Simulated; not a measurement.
Molecular dynamics, with input and output: C4H11NSi

C4H11NSi, set up with RKS r2SCAN, rpa/6-31G*.

The geometry comes from this level: PBE0-D4/def2-TZVP.

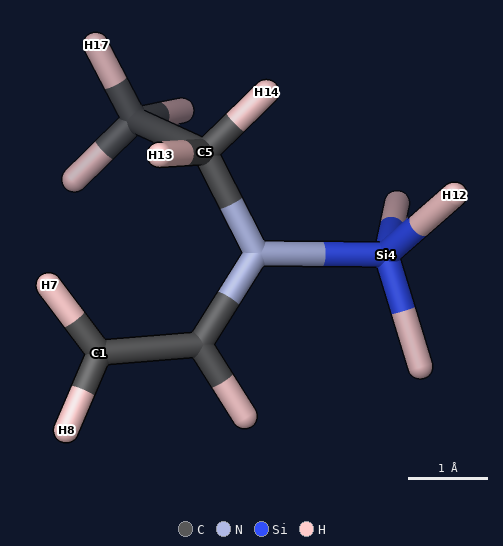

Fig. 1: The input geometry (stick view, seen at a tilt; atoms are numbered from 1 in the order of the input).

## Input
```yaml
crystal:
  periodic: [false, false, false]
  atoms:
    - {symbol: C, position_ang: [-1.562528, -1.540156, 0.640281]}
    - {symbol: C, position_ang: [-0.978999, -1.034936, -0.449982]}
    - {symbol: N, position_ang: [0.154955, -0.250849, -0.516846]}
    - {symbol: Si, position_ang: [0.790136, 0.358425, -2.007508]}
    - {symbol: C, position_ang: [0.827228, 0.112801, 0.719270]}
    - {symbol: C, position_ang: [0.157445, 1.260581, 1.456697]}
    - {symbol: H, position_ang: [-1.205657, -1.362603, 1.646113]}
    - {symbol: H, position_ang: [-2.437317, -2.164577, 0.526829]}
    - {symbol: H, position_ang: [-1.410162, -1.251463, -1.423642]}
    - {symbol: H, position_ang: [0.774989, 1.847416, -2.042240]}
    - {symbol: H, position_ang: [-0.051058, -0.178731, -3.104619]}
    - {symbol: H, position_ang: [2.206082, -0.068921, -2.173655]}
    - {symbol: H, position_ang: [0.887283, -0.774839, 1.359126]}
    - {symbol: H, position_ang: [1.861364, 0.384128, 0.479021]}
    - {symbol: H, position_ang: [-0.883232, 1.026015, 1.684056]}
    - {symbol: H, position_ang: [0.174099, 2.169774, 0.851591]}
    - {symbol: H, position_ang: [0.676470, 1.467433, 2.395708]}
basis:
  gaussian: {orbitals: "6-31G*"}
hamiltonian: {xc: {name: r2SCAN}}
correlation: {method: rpa}
md: {timestep: 2 fs, n_steps: 50, ensemble: nvt_nose_hoover, temperature: 500, initial_velocities: maxwell_boltzmann, seed: 306}
```

Launched with:
```bash
dft run in.yaml --threads 4 --pin off --events-out ev --progress --plain --max-ram 11315MiB
```

## Output
```
Error: forces are implemented only for Hartree–Fock and Kohn–Sham states of molecules, for MP2, coupled cluster and FCI on these and for active spaces without a correction or with SC-NEVPT2: ask for no forces
```

## What the run reported

```csv
quantity,value
outcome,refused by the program
hardware,"4 threads of Intel Xeon, 15 GiB of memory available, shared host"
```

## Diagnosis

The program refused the input: “forces are implemented only for Hartree–Fock and Kohn–Sham states of molecules, for MP2, coupled cluster and FCI on these and for active spaces without a correction or with SC-NEVPT2: ask for no forces”

The run behind this (17 atoms in its input) lasted 0.05 s of wall time on 4 threads of Intel Xeon 6975P-C. The machine was shared, so the time is rough. The program was a development build.
